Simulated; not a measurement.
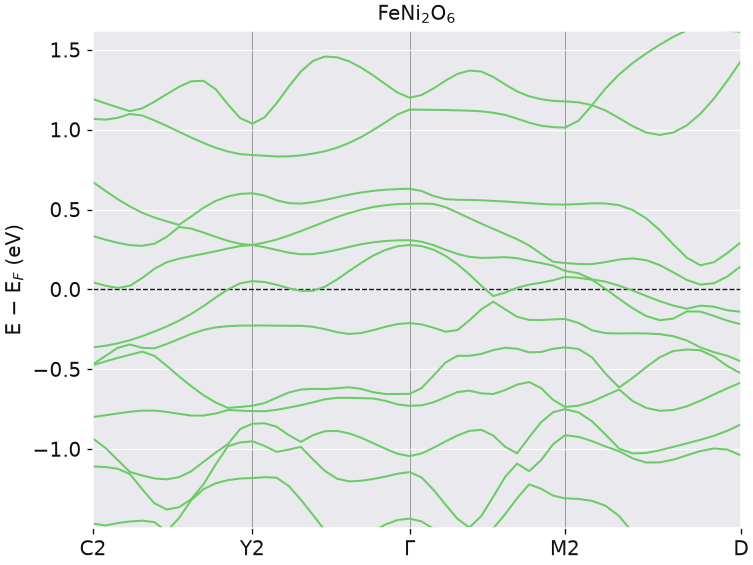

Band structure. Energies are counted from the Fermi level.

Structure: FeNi$_{2}$O$_{6}$, space group C2, 9 atoms in the cell, a structure borrowed from another compound.

Level of theory: DFT with LDA, PAW plane waves, no spin polarisation, 7×6×4 k mesh, Fermi-Dirac smearing of 0.1 eV.

Q: Does this material conduct, going by its bands?

A: A metal: 2 bands cross the Fermi level along this path.

Q: Which levels at M2 lie nearest to the Fermi level?

A: At M2 the nearest levels lie 0.18 eV below and 0.08 eV above the Fermi level.

The run has no spin polarisation, so a magnetic state may lie lower. The structure was built from a prototype or by substitution, so it need not be a known phase. The atoms aren't at rest in this cell (largest force 5.0 eV/Å), so the relaxed material can differ. The cell is at −7 GPa in this functional.

The run behind this (9 atoms in its input) needed 87 s (wall time) on one thread (processor not recorded). The program was a development build.
